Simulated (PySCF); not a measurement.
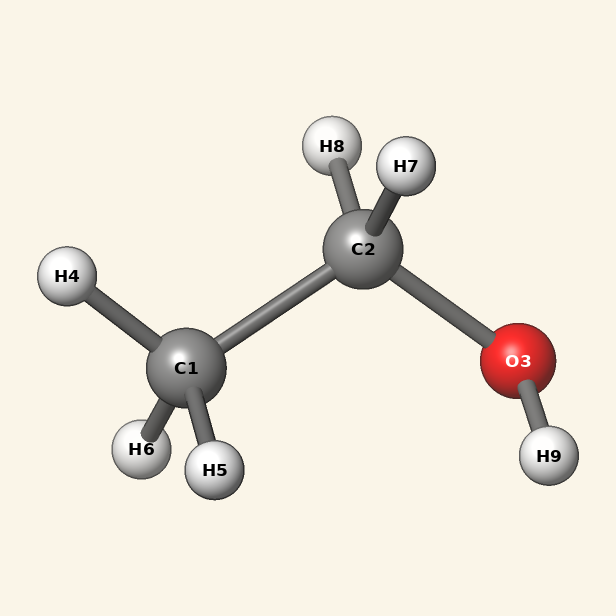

Computed geometry: PBE0-D3(BJ)/def2-TZVP optimisation. No frequency run is at hand to confirm it as a minimum. Method: GIAO ωB97X-D/pcSseg-2 NMR shielding, non-relativistic, gas phase (PySCF 2.14.0), and the same with a continuum solvent (IEF-PCM, Bondi radii x 1.2, gas-phase geometry).

How do dipole (D), HOMO–LUMO gap (eV), σ(O3) (ppm), σ(H9) (ppm), σ(H5) (ppm) change in chloroform (ε = 4.7)?

| medium | dipole (D) | HOMO–LUMO gap (eV) | σ(O3) (ppm) | σ(H9) (ppm) | σ(H5) (ppm) |
| --- | --- | --- | --- | --- | --- |
| gas phase | 1.74 | 12.08 | 284.8 | 31.70 | 30.67 |
| chloroform | 2.06 | 12.33 | 292.9 | 30.91 | 30.51 |

Of two timed runs behind this (wB97X-D/pcSseg-2 NMR shielding; inputs of 9 atoms), the shorter took 18 s of wall time and the longer 19 s, on one thread of Arm Neoverse N1. The hosts were shared with other jobs, which can slow a run.
